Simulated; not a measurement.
**Molecular dynamics, with input and output: SnHCl₃ (part 1 of 5)**

- system: SnHCl₃
- method: RKS BHLYP/def2-SVP

It belongs to a series of runs on one base structure; here: dynamics from the start. Figures and captions count atoms from 1; the log counts them from 0 in places.

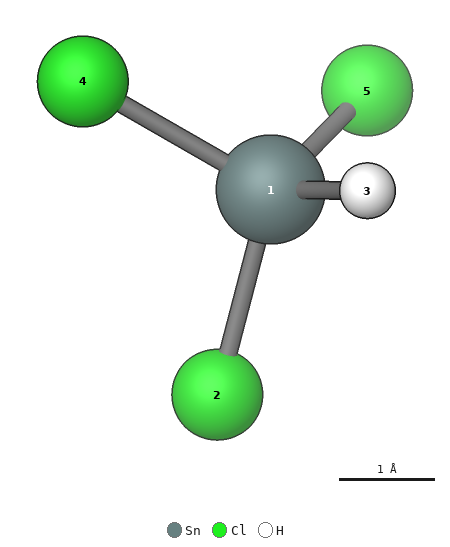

The input geometry (ball-and-stick view, seen at a tilt; atoms are numbered from 1 in the order of the input). Sticks mark near contacts.

## Summary

- outcome: finished
- mean temperature over the second half: 210 K
- trajectory: 166 steps, 83 fs
- ensemble: nvt_nose_hoover
- temperature in the input: 300.0 K
- time step: 0.5 fs
- potential energy (last step): −43405.2514 eV
- mean-field energy (last step): −43405.2514 eV
- largest force (length of the vector) (last step): 0.652 eV/Å
- hardware: 2 threads of AMD EPYC (Zen 5), 32 GiB of memory available, shared host
- wall time: 2.4 min (CPU time 4.4 min)
- peak memory: 0.21 GiB

## Notes

So short a trajectory is not equilibrated.

## Input
```yaml
crystal:
  periodic: [false, false, false]
  atoms:
    - { symbol: Sn, position_ang: [0.032942, 0.0, -0.010998] }
    - { symbol: Cl, position_ang: [-0.040629, 0.0, 2.313194] }
    - { symbol: H, position_ang: [1.625642, 0.0, -0.57401] }
    - { symbol: Cl, position_ang: [-1.123678, 1.876535, -0.751293] }
    - { symbol: Cl, position_ang: [-1.123678, -1.876535, -0.751293] }
basis:
  gaussian: { orbitals: def2-SVP }
hamiltonian:
  xc: { name: BHLYP }
md:
  timestep: 0.5
  n_steps: 166
  ensemble: nvt_nose_hoover
  temperature: 300.0
  initial_velocities: maxwell_boltzmann
  seed: 333914
  nose_hoover: { tau: 50.0, chain_length: 3 }
  masses: [{ species: H, mass: 2.014 }]
```

Launch command:
```bash
dft run input.yaml --threads 2 --pin off --max-ram 3072MiB --backend cpu --events-out ev --progress --plain --runs-dir out
```

## The program's output
```
Engine: dft, x86_64-unknown-linux-gnu
Functional definition: BHLYP
  parameter a = 0.5
  exchange = (1 - a)*b88_x + a*exact_x
  correlation = lyp_c
927 factors; integrals over basis functions are off by at most 3.6e-4 eV
mean field evaluation 1: about -43403.9378 eV, gradient 2.1e1 eV
mean field evaluation 2: about -43404.0547 eV, gradient 2.2e1 eV
mean field evaluation 4: about -43405.2910 eV, gradient 2.8e-1 eV
mean field evaluation 8: about -43405.2960 eV, gradient 2.1e-3 eV
mean field -43405.29600657 eV, -1595.1152070753 hartree, gradient 2.2e-5 eV, S^2 0.000000; 0 other end points of the search recorded, 0 dependent functions left out
the calculation of the forces begins
reference -43405.29617098 eV, -1595.1152131171 hartree; 37, 37 occupied and 48, 48 virtual orbitals, 927 factors
md step     0: t =     0.00 fs  T =   300.0 K  F+E_penalty+E_count = -43405.29600657 eV  E_kin = 0.116334 eV  conserved = -43405.17967258 eV  (24 SCF iters)
these checks for a lower state are left out or cut short: starts, cluster_reference, orbital_swaps, neighbouring_geometries, increment
927 factors; integrals over basis functions are off by at most 3.6e-4 eV
mean field evaluation 16: about -43405.2956 eV, gradient 3.9e-1 eV
mean field -43405.29571662 eV, -1595.1151964198 hartree, gradient 1.9e-5 eV, S^2 0.000000; 0 other end points of the search recorded, 0 dependent functions left out
the calculation of the forces begins
reference -43405.29588099 eV, -1595.1152024601 hartree; 37, 37 occupied and 48, 48 virtual orbitals, 927 factors
md step     1: t =     0.50 fs  T =   299.3 K  F+E_penalty+E_count = -43405.29571662 eV  E_kin = 0.116045 eV  conserved = -43405.17967136 eV  (22 SCF iters)
[... from here on the SCF iterations and repeated set-up lines of each step are left out, up to the last step ...]
md step     2: t =     1.00 fs  T =   297.0 K  F+E_penalty+E_count = -43405.29485418 eV  E_kin = 0.115186 eV  conserved = -43405.17966855 eV  (22 SCF iters)
md step     3: t =     1.50 fs  T =   293.5 K  F+E_penalty+E_count = -43405.29346151 eV  E_kin = 0.113798 eV  conserved = -43405.17966438 eV  (22 SCF iters)
md step     4: t =     2.00 fs  T =   288.7 K  F+E_penalty+E_count = -43405.29160308 eV  E_kin = 0.111945 eV  conserved = -43405.17965907 eV  (22 SCF iters)
md step     5: t =     2.50 fs  T =   282.9 K  F+E_penalty+E_count = -43405.28936132 eV  E_kin = 0.109711 eV  conserved = -43405.17965302 eV  (22 SCF iters)
md step     6: t =     3.00 fs  T =   276.4 K  F+E_penalty+E_count = -43405.28683055 eV  E_kin = 0.107189 eV  conserved = -43405.17964682 eV  (22 SCF iters)
md step     7: t =     3.50 fs  T =   269.4 K  F+E_penalty+E_count = -43405.28410913 eV  E_kin = 0.104479 eV  conserved = -43405.17964073 eV  (22 SCF iters)
md step     8: t =     4.00 fs  T =   262.2 K  F+E_penalty+E_count = -43405.28129229 eV  E_kin = 0.101674 eV  conserved = -43405.17963537 eV  (22 SCF iters)
md step     9: t =     4.50 fs  T =   254.9 K  F+E_penalty+E_count = -43405.27846394 eV  E_kin = 0.098858 eV  conserved = -43405.17963123 eV  (21 SCF iters)
md step    10: t =     5.00 fs  T =   247.8 K  F+E_penalty+E_count = -43405.27568984 eV  E_kin = 0.096098 eV  conserved = -43405.17962849 eV  (22 SCF iters)
md step    11: t =     5.50 fs  T =   241.0 K  F+E_penalty+E_count = -43405.27301301 eV  E_kin = 0.093437 eV  conserved = -43405.17962740 eV  (22 SCF iters)
md step    12: t =     6.00 fs  T =   234.4 K  F+E_penalty+E_count = -43405.27045073 eV  E_kin = 0.090892 eV  conserved = -43405.17962795 eV  (22 SCF iters)
md step    13: t =     6.50 fs  T =   228.1 K  F+E_penalty+E_count = -43405.26799461 eV  E_kin = 0.088455 eV  conserved = -43405.17962999 eV  (21 SCF iters)
md step    14: t =     7.00 fs  T =   222.0 K  F+E_penalty+E_count = -43405.26561296 eV  E_kin = 0.086095 eV  conserved = -43405.17963321 eV  (21 SCF iters)
md step    15: t =     7.50 fs  T =   216.0 K  F+E_penalty+E_count = -43405.26325562 eV  E_kin = 0.083762 eV  conserved = -43405.17963719 eV  (21 SCF iters)
md step    16: t =     8.00 fs  T =   209.9 K  F+E_penalty+E_count = -43405.26086028 eV  E_kin = 0.081395 eV  conserved = -43405.17964132 eV  (21 SCF iters)
md step    17: t =     8.50 fs  T =   203.5 K  F+E_penalty+E_count = -43405.25836040 eV  E_kin = 0.078928 eV  conserved = -43405.17964538 eV  (21 SCF iters)
md step    18: t =     9.00 fs  T =   196.8 K  F+E_penalty+E_count = -43405.25569202 eV  E_kin = 0.076296 eV  conserved = -43405.17964879 eV  (22 SCF iters)
md step    19: t =     9.50 fs  T =   189.4 K  F+E_penalty+E_count = -43405.25280129 eV  E_kin = 0.073447 eV  conserved = -43405.17965119 eV  (22 SCF iters)
md step    20: t =    10.00 fs  T =   181.4 K  F+E_penalty+E_count = -43405.24965009 eV  E_kin = 0.070342 eV  conserved = -43405.17965232 eV  (22 SCF iters)
md step    21: t =    10.50 fs  T =   172.7 K  F+E_penalty+E_count = -43405.24622016 eV  E_kin = 0.066964 eV  conserved = -43405.17965204 eV  (23 SCF iters)
md step    22: t =    11.00 fs  T =   163.3 K  F+E_penalty+E_count = -43405.24251528 eV  E_kin = 0.063315 eV  conserved = -43405.17965034 eV  (22 SCF iters)
md step    23: t =    11.50 fs  T =   153.2 K  F+E_penalty+E_count = -43405.23856163 eV  E_kin = 0.059421 eV  conserved = -43405.17964732 eV  (22 SCF iters)
md step    24: t =    12.00 fs  T =   142.7 K  F+E_penalty+E_count = -43405.23440628 eV  E_kin = 0.055328 eV  conserved = -43405.17964317 eV  (22 SCF iters)
md step    25: t =    12.50 fs  T =   131.8 K  F+E_penalty+E_count = -43405.23011429 eV  E_kin = 0.051102 eV  conserved = -43405.17963815 eV  (22 SCF iters)
md step    26: t =    13.00 fs  T =   120.7 K  F+E_penalty+E_count = -43405.22576463 eV  E_kin = 0.046819 eV  conserved = -43405.17963256 eV  (22 SCF iters)
md step    27: t =    13.50 fs  T =   109.8 K  F+E_penalty+E_count = -43405.22144540 eV  E_kin = 0.042566 eV  conserved = -43405.17962674 eV  (22 SCF iters)
md step    28: t =    14.00 fs  T =    99.1 K  F+E_penalty+E_count = -43405.21724863 eV  E_kin = 0.038436 eV  conserved = -43405.17962101 eV  (21 SCF iters)
md step    29: t =    14.50 fs  T =    89.0 K  F+E_penalty+E_count = -43405.21326515 eV  E_kin = 0.034518 eV  conserved = -43405.17961569 eV  (19 SCF iters)
md step    30: t =    15.00 fs  T =    79.7 K  F+E_penalty+E_count = -43405.20957970 eV  E_kin = 0.030895 eV  conserved = -43405.17961106 eV  (18 SCF iters)
md step    31: t =    15.50 fs  T =    71.3 K  F+E_penalty+E_count = -43405.20626653 eV  E_kin = 0.027642 eV  conserved = -43405.17960730 eV  (18 SCF iters)
md step    32: t =    16.00 fs  T =    64.0 K  F+E_penalty+E_count = -43405.20338583 eV  E_kin = 0.024819 eV  conserved = -43405.17960461 eV  (18 SCF iters)
md step    33: t =    16.50 fs  T =    57.9 K  F+E_penalty+E_count = -43405.20098085 eV  E_kin = 0.022469 eV  conserved = -43405.17960310 eV  (18 SCF iters)
md step    34: t =    17.00 fs  T =    53.2 K  F+E_penalty+E_count = -43405.19907610 eV  E_kin = 0.020617 eV  conserved = -43405.17960283 eV  (18 SCF iters)
md step    35: t =    17.50 fs  T =    49.7 K  F+E_penalty+E_count = -43405.19767645 eV  E_kin = 0.019268 eV  conserved = -43405.17960378 eV  (18 SCF iters)
md step    36: t =    18.00 fs  T =    47.5 K  F+E_penalty+E_count = -43405.19676727 eV  E_kin = 0.018410 eV  conserved = -43405.17960588 eV  (19 SCF iters)
md step    37: t =    18.50 fs  T =    46.4 K  F+E_penalty+E_count = -43405.19631566 eV  E_kin = 0.018009 eV  conserved = -43405.17960899 eV  (19 SCF iters)
md step    38: t =    19.00 fs  T =    46.5 K  F+E_penalty+E_count = -43405.19627260 eV  E_kin = 0.018018 eV  conserved = -43405.17961292 eV  (19 SCF iters)
md step    39: t =    19.50 fs  T =    47.4 K  F+E_penalty+E_count = -43405.19657607 eV  E_kin = 0.018378 eV  conserved = -43405.17961743 eV  (18 SCF iters)
md step    40: t =    20.00 fs  T =    49.0 K  F+E_penalty+E_count = -43405.19715504 eV  E_kin = 0.019017 eV  conserved = -43405.17962222 eV  (18 SCF iters)
md step    41: t =    20.50 fs  T =    51.2 K  F+E_penalty+E_count = -43405.19793409 eV  E_kin = 0.019863 eV  conserved = -43405.17962697 eV  (18 SCF iters)
md step    42: t =    21.00 fs  T =    53.7 K  F+E_penalty+E_count = -43405.19883861 eV  E_kin = 0.020842 eV  conserved = -43405.17963135 eV  (18 SCF iters)
md step    43: t =    21.50 fs  T =    56.4 K  F+E_penalty+E_count = -43405.19980011 eV  E_kin = 0.021886 eV  conserved = -43405.17963501 eV  (18 SCF iters)
md step    44: t =    22.00 fs  T =    59.2 K  F+E_penalty+E_count = -43405.20076153 eV  E_kin = 0.022940 eV  conserved = -43405.17963767 eV  (18 SCF iters)
md step    45: t =    22.50 fs  T =    61.8 K  F+E_penalty+E_count = -43405.20168194 eV  E_kin = 0.023962 eV  conserved = -43405.17963906 eV  (23 SCF iters)
md step    46: t =    23.00 fs  T =    64.3 K  F+E_penalty+E_count = -43405.20254042 eV  E_kin = 0.024933 eV  conserved = -43405.17963905 eV  (19 SCF iters)
md step    47: t =    23.50 fs  T =    66.7 K  F+E_penalty+E_count = -43405.20333850 eV  E_kin = 0.025853 eV  conserved = -43405.17963752 eV  (21 SCF iters)
md step    48: t =    24.00 fs  T =    69.0 K  F+E_penalty+E_count = -43405.20410099 eV  E_kin = 0.026748 eV  conserved = -43405.17963457 eV  (21 SCF iters)
md step    49: t =    24.50 fs  T =    71.3 K  F+E_penalty+E_count = -43405.20487468 eV  E_kin = 0.027665 eV  conserved = -43405.17963046 eV  (19 SCF iters)
md step    50: t =    25.00 fs  T =    73.9 K  F+E_penalty+E_count = -43405.20572517 eV  E_kin = 0.028670 eV  conserved = -43405.17962567 eV  (19 SCF iters)
md step    51: t =    25.50 fs  T =    77.0 K  F+E_penalty+E_count = -43405.20673091 eV  E_kin = 0.029841 eV  conserved = -43405.17962035 eV  (19 SCF iters)
md step    52: t =    26.00 fs  T =    80.6 K  F+E_penalty+E_count = -43405.20797686 eV  E_kin = 0.031264 eV  conserved = -43405.17961517 eV  (19 SCF iters)
md step    53: t =    26.50 fs  T =    85.2 K  F+E_penalty+E_count = -43405.20954571 eV  E_kin = 0.033025 eV  conserved = -43405.17961068 eV  (19 SCF iters)
md step    54: t =    27.00 fs  T =    90.8 K  F+E_penalty+E_count = -43405.21150933 eV  E_kin = 0.035196 eV  conserved = -43405.17960739 eV  (18 SCF iters)
md step    55: t =    27.50 fs  T =    97.6 K  F+E_penalty+E_count = -43405.21392055 eV  E_kin = 0.037834 eV  conserved = -43405.17960575 eV  (18 SCF iters)
md step    56: t =    28.00 fs  T =   105.6 K  F+E_penalty+E_count = -43405.21680643 eV  E_kin = 0.040969 eV  conserved = -43405.17960603 eV  (19 SCF iters)
md step    57: t =    28.50 fs  T =   115.0 K  F+E_penalty+E_count = -43405.22016358 eV  E_kin = 0.044601 eV  conserved = -43405.17960834 eV  (21 SCF iters)
md step    58: t =    29.00 fs  T =   125.6 K  F+E_penalty+E_count = -43405.22395640 eV  E_kin = 0.048699 eV  conserved = -43405.17961260 eV  (21 SCF iters)
md step    59: t =    29.50 fs  T =   137.2 K  F+E_penalty+E_count = -43405.22811826 eV  E_kin = 0.053201 eV  conserved = -43405.17961861 eV  (22 SCF iters)
md step    60: t =    30.00 fs  T =   149.6 K  F+E_penalty+E_count = -43405.23255539 eV  E_kin = 0.058017 eV  conserved = -43405.17962579 eV  (22 SCF iters)
md step    61: t =    30.50 fs  T =   162.6 K  F+E_penalty+E_count = -43405.23715385 eV  E_kin = 0.063036 eV  conserved = -43405.17963368 eV  (22 SCF iters)
md step    62: t =    31.00 fs  T =   175.7 K  F+E_penalty+E_count = -43405.24178768 eV  E_kin = 0.068134 eV  conserved = -43405.17964167 eV  (22 SCF iters)
md step    63: t =    31.50 fs  T =   188.7 K  F+E_penalty+E_count = -43405.24632801 eV  E_kin = 0.073184 eV  conserved = -43405.17964907 eV  (22 SCF iters)
md step    64: t =    32.00 fs  T =   201.3 K  F+E_penalty+E_count = -43405.25065276 eV  E_kin = 0.078064 eV  conserved = -43405.17965561 eV  (22 SCF iters)
md step    65: t =    32.50 fs  T =   213.2 K  F+E_penalty+E_count = -43405.25465416 eV  E_kin = 0.082666 eV  conserved = -43405.17966074 eV  (22 SCF iters)
md step    66: t =    33.00 fs  T =   224.1 K  F+E_penalty+E_count = -43405.25824587 eV  E_kin = 0.086901 eV  conserved = -43405.17966420 eV  (22 SCF iters)
md step    67: t =    33.50 fs  T =   233.9 K  F+E_penalty+E_count = -43405.26136748 eV  E_kin = 0.090707 eV  conserved = -43405.17966585 eV  (22 SCF iters)
md step    68: t =    34.00 fs  T =   242.5 K  F+E_penalty+E_count = -43405.26398675 eV  E_kin = 0.094047 eV  conserved = -43405.17966572 eV  (23 SCF iters)
md step    69: t =    34.50 fs  T =   249.9 K  F+E_penalty+E_count = -43405.26609983 eV  E_kin = 0.096915 eV  conserved = -43405.17966401 eV  (22 SCF iters)
md step    70: t =    35.00 fs  T =   256.1 K  F+E_penalty+E_count = -43405.26772899 eV  E_kin = 0.099328 eV  conserved = -43405.17966083 eV  (22 SCF iters)
md step    71: t =    35.50 fs  T =   261.3 K  F+E_penalty+E_count = -43405.26891944 eV  E_kin = 0.101329 eV  conserved = -43405.17965655 eV  (22 SCF iters)
md step    72: t =    36.00 fs  T =   265.6 K  F+E_penalty+E_count = -43405.26973420 eV  E_kin = 0.102975 eV  conserved = -43405.17965154 eV  (22 SCF iters)
md step    73: t =    36.50 fs  T =   269.1 K  F+E_penalty+E_count = -43405.27024854 eV  E_kin = 0.104341 eV  conserved = -43405.17964620 eV  (22 SCF iters)
md step    74: t =    37.00 fs  T =   272.1 K  F+E_penalty+E_count = -43405.27054394 eV  E_kin = 0.105504 eV  conserved = -43405.17964089 eV  (22 SCF iters)
md step    75: t =    37.50 fs  T =   274.8 K  F+E_penalty+E_count = -43405.27070225 eV  E_kin = 0.106546 eV  conserved = -43405.17963603 eV  (22 SCF iters)
md step    76: t =    38.00 fs  T =   277.3 K  F+E_penalty+E_count = -43405.27079973 eV  E_kin = 0.107540 eV  conserved = -43405.17963176 eV  (22 SCF iters)
md step    77: t =    38.50 fs  T =   279.9 K  F+E_penalty+E_count = -43405.27090250 eV  E_kin = 0.108554 eV  conserved = -43405.17962842 eV  (21 SCF iters)
md step    78: t =    39.00 fs  T =   282.7 K  F+E_penalty+E_count = -43405.27106201 eV  E_kin = 0.109638 eV  conserved = -43405.17962621 eV  (21 SCF iters)
md step    79: t =    39.50 fs  T =   285.8 K  F+E_penalty+E_count = -43405.27131183 eV  E_kin = 0.110826 eV  conserved = -43405.17962528 eV  (21 SCF iters)
md step    80: t =    40.00 fs  T =   289.2 K  F+E_penalty+E_count = -43405.27166525 eV  E_kin = 0.112133 eV  conserved = -43405.17962563 eV  (21 SCF iters)
md step    81: t =    40.50 fs  T =   292.8 K  F+E_penalty+E_count = -43405.27211439 eV  E_kin = 0.113551 eV  conserved = -43405.17962732 eV  (21 SCF iters)
md step    82: t =    41.00 fs  T =   296.7 K  F+E_penalty+E_count = -43405.27262979 eV  E_kin = 0.115053 eV  conserved = -43405.17963018 eV  (21 SCF iters)
md step    83: t =    41.50 fs  T =   300.7 K  F+E_penalty+E_count = -43405.27316179 eV  E_kin = 0.116588 eV  conserved = -43405.17963406 eV  (21 SCF iters)
md step    84: t =    42.00 fs  T =   304.5 K  F+E_penalty+E_count = -43405.27364286 eV  E_kin = 0.118090 eV  conserved = -43405.17963887 eV  (21 SCF iters)
md step    85: t =    42.50 fs  T =   308.1 K  F+E_penalty+E_count = -43405.27399055 eV  E_kin = 0.119475 eV  conserved = -43405.17964426 eV  (22 SCF iters)
md step    86: t =    43.00 fs  T =   311.1 K  F+E_penalty+E_count = -43405.27411221 eV  E_kin = 0.120649 eV  conserved = -43405.17964988 eV  (22 SCF iters)
md step    87: t =    43.50 fs  T =   313.4 K  F+E_penalty+E_count = -43405.27391026 eV  E_kin = 0.121512 eV  conserved = -43405.17965541 eV  (22 SCF iters)
md step    88: t =    44.00 fs  T =   314.5 K  F+E_penalty+E_count = -43405.27328809 eV  E_kin = 0.121966 eV  conserved = -43405.17966042 eV  (22 SCF iters)
md step    89: t =    44.50 fs  T =   314.4 K  F+E_penalty+E_count = -43405.27215666 eV  E_kin = 0.121917 eV  conserved = -43405.17966450 eV  (22 SCF iters)
md step    90: t =    45.00 fs  T =   312.8 K  F+E_penalty+E_count = -43405.27044105 eV  E_kin = 0.121285 eV  conserved = -43405.17966726 eV  (23 SCF iters)
md step    91: t =    45.50 fs  T =   309.5 K  F+E_penalty+E_count = -43405.26808683 eV  E_kin = 0.120012 eV  conserved = -43405.17966838 eV  (22 SCF iters)
md step    92: t =    46.00 fs  T =   304.5 K  F+E_penalty+E_count = -43405.26506546 eV  E_kin = 0.118063 eV  conserved = -43405.17966761 eV  (22 SCF iters)
md step    93: t =    46.50 fs  T =   297.7 K  F+E_penalty+E_count = -43405.26137843 eV  E_kin = 0.115435 eV  conserved = -43405.17966482 eV  (22 SCF iters)
md step    94: t =    47.00 fs  T =   289.2 K  F+E_penalty+E_count = -43405.25705957 eV  E_kin = 0.112154 eV  conserved = -43405.17966002 eV  (22 SCF iters)
md step    95: t =    47.50 fs  T =   279.2 K  F+E_penalty+E_count = -43405.25217498 eV  E_kin = 0.108282 eV  conserved = -43405.17965340 eV  (22 SCF iters)
md step    96: t =    48.00 fs  T =   268.0 K  F+E_penalty+E_count = -43405.24682036 eV  E_kin = 0.103910 eV  conserved = -43405.17964530 eV  (22 SCF iters)
md step    97: t =    48.50 fs  T =   255.7 K  F+E_penalty+E_count = -43405.24111587 eV  E_kin = 0.099153 eV  conserved = -43405.17963637 eV  (22 SCF iters)
md step    98: t =    49.00 fs  T =   242.8 K  F+E_penalty+E_count = -43405.23519775 eV  E_kin = 0.094143 eV  conserved = -43405.17962694 eV  (22 SCF iters)
md step    99: t =    49.50 fs  T =   229.6 K  F+E_penalty+E_count = -43405.22920956 eV  E_kin = 0.089024 eV  conserved = -43405.17961785 eV  (22 SCF iters)
md step   100: t =    50.00 fs  T =   216.4 K  F+E_penalty+E_count = -43405.22329081 eV  E_kin = 0.083932 eV  conserved = -43405.17960977 eV  (22 SCF iters)
md step   101: t =    50.50 fs  T =   203.7 K  F+E_penalty+E_count = -43405.21756640 eV  E_kin = 0.078993 eV  conserved = -43405.17960331 eV  (22 SCF iters)
md step   102: t =    51.00 fs  T =   191.6 K  F+E_penalty+E_count = -43405.21213686 eV  E_kin = 0.074308 eV  conserved = -43405.17959892 eV  (22 SCF iters)
md step   103: t =    51.50 fs  T =   180.4 K  F+E_penalty+E_count = -43405.20707101 eV  E_kin = 0.069949 eV  conserved = -43405.17959687 eV  (22 SCF iters)
md step   104: t =    52.00 fs  T =   170.1 K  F+E_penalty+E_count = -43405.20240149 eV  E_kin = 0.065951 eV  conserved = -43405.17959718 eV  (22 SCF iters)
md step   105: t =    52.50 fs  T =   160.7 K  F+E_penalty+E_count = -43405.19812403 eV  E_kin = 0.062313 eV  conserved = -43405.17959963 eV  (22 SCF iters)
```
